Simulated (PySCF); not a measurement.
**C4H9ClSSi: density, localisation and related maps**

```xyz
16

C     1.9872   -0.2719    1.1391
S     1.8397   -0.4873   -0.6573
C     0.0700   -0.1711   -0.9492
C    -0.8763   -1.0932   -0.1549
Si   -1.5500    0.3990    0.8338
Cl   -3.5220    0.7716    0.6695
C    -0.4125    1.2124   -0.4700
H     1.3535   -0.9863    1.6549
H     1.7262    0.7436    1.4197
H     3.0287   -0.4640    1.3761
H    -0.0147   -0.3021   -2.0280
H    -0.3586   -1.8823    0.3852
H    -1.5984   -1.5815   -0.8078
H    -1.1457    0.5137    2.2318
H     0.3928    1.8555   -0.1242
H    -0.9274    1.7527   -1.2628
```

Geometry: GFN2-xTB.

Level of theory: PBE0/pcSseg-1, SCF density, gas phase, non-relativistic in PySCF.

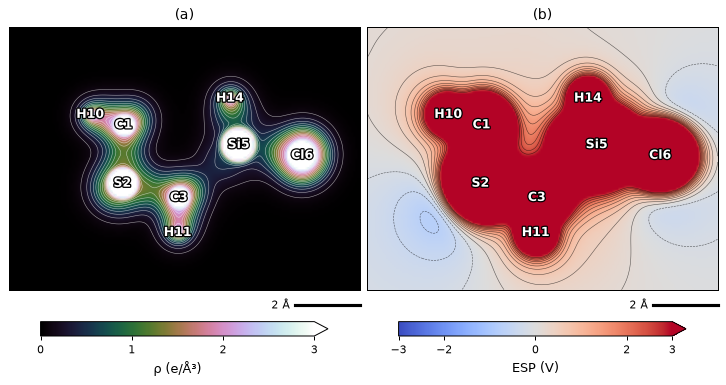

Figure 1. (a) total electron density; (b) electrostatic potential on the plane of atoms Cl6, Si5 and H14.

Question: What does the map show?

Answer:
- The section cuts through C, S, Si, Cl and H sites.
- C–S (1.82 Å): ρ at the midpoint is about 1.2 e/Å³.
- Si–Cl (2.01 Å): the density is about 0.97 e/Å³ at the midpoint.
- C–H (1.09 Å): ρ at the midpoint is about 2 e/Å³.
- Si–H (1.46 Å): ρ is about 0.83 e/Å³ halfway.
- In this plane, outside the dense part of the molecule, the potential is most negative (−0.8 V) near S2.

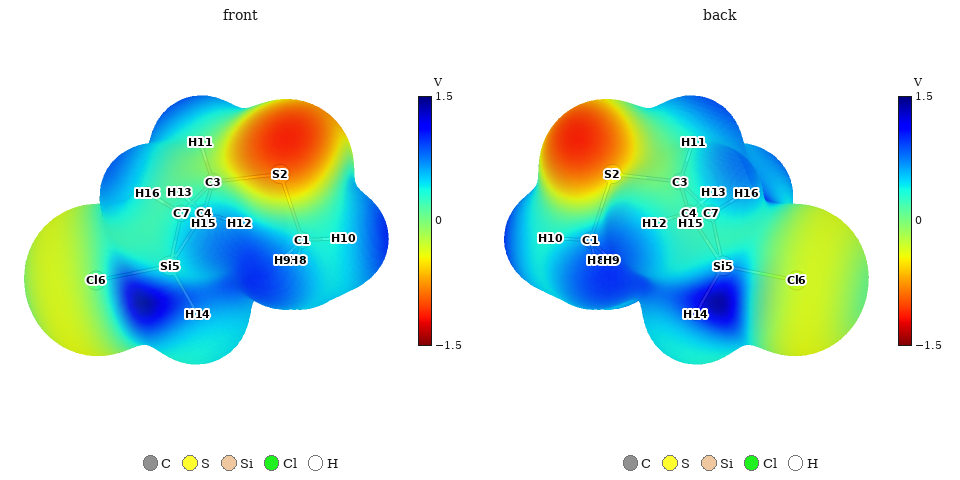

Figure 2. The electrostatic potential painted on the density surface at 0.002 e/bohr³, seen from the front and from behind; red is negative and blue positive.

Question: Describe the electrostatic potential map.

Answer: The most negative region (about −1.1 V) lies over S2, the most positive (about +1.3 V) over Si5.

Question: What dipole moment does the calculation give?

Answer: Its dipole moment is 0.98 D.

Timing: the PBE0/pcSseg-1 NMR shielding run behind this (16 atoms in its input) took 39 s of wall time on one thread of Arm Neoverse V1, with a peak memory of 0.83 GiB. The host was shared with other jobs.
